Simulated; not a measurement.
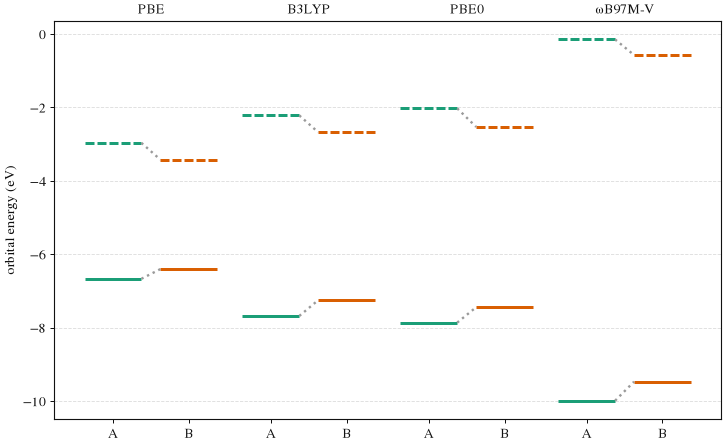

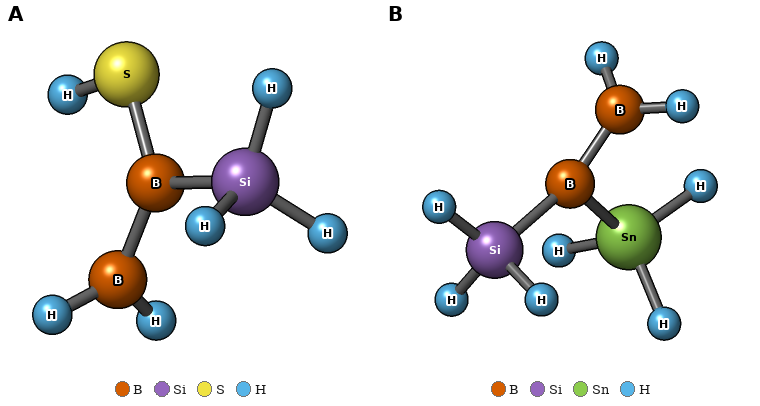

One change: A, B₂SiH₆S (SMILES BB([SiH3])S), becomes B, B₂SnSiH₈ (SMILES B[B]([SiH3])[SnH3]). SH on B is replaced by SnH₃. HOMO (solid) and LUMO (dashed) computed in def2-TZVPP at PBE0-D4/def2-TZVP geometries, both minima by their frequencies, gas phase.

**What does the change do to HOMO and LUMO?**

PBE: the HOMO rises by 0.26 eV, the LUMO falls by 0.46 eV, and the separation goes from 3.70 to 2.98 eV. B3LYP: the HOMO rises by 0.43 eV, the LUMO falls by 0.46 eV, and the separation goes from 5.46 to 4.57 eV. PBE0: the HOMO rises by 0.42 eV, the LUMO falls by 0.51 eV, and the separation goes from 5.84 to 4.91 eV. ωB97M-V: the HOMO rises by 0.52 eV, the LUMO falls by 0.42 eV, and the separation goes from 9.84 to 8.90 eV.

**Do the functionals agree on the effect?**

They agree on the direction for both levels; the HOMO shift lies between 0.26 and 0.52 eV and the LUMO shift between −0.51 and −0.42 eV, while the separations themselves differ by up to 6.1 eV between functionals.

Known limits of this run: core potentials past krypton; spin-orbit coupling is left out, and with Sn it can shift these values.
